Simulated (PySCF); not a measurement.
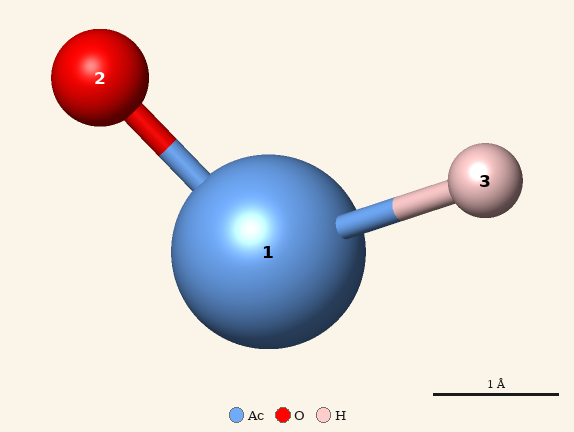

Orthographic view with a scale bar. The species is neutral and a spin singlet. The geometry was computed by an optimisation with PBE0/RSC97/def2-TZVP with core potentials.

Reconstruct the coordinates (Å) as seen: x to the right, y up, z towards the viewer, origin at the mean of the atomic positions.

```xyz
3
AcHO
Ac  -0.13  -0.65  -0.46
O   -1.48   0.74  -0.35
H    1.61  -0.08   0.82
```

The search tried a few shapes and spins; others may lie lower.

The run behind this (3 atoms in its input) needed 48 s on 4 threads (processor not recorded).
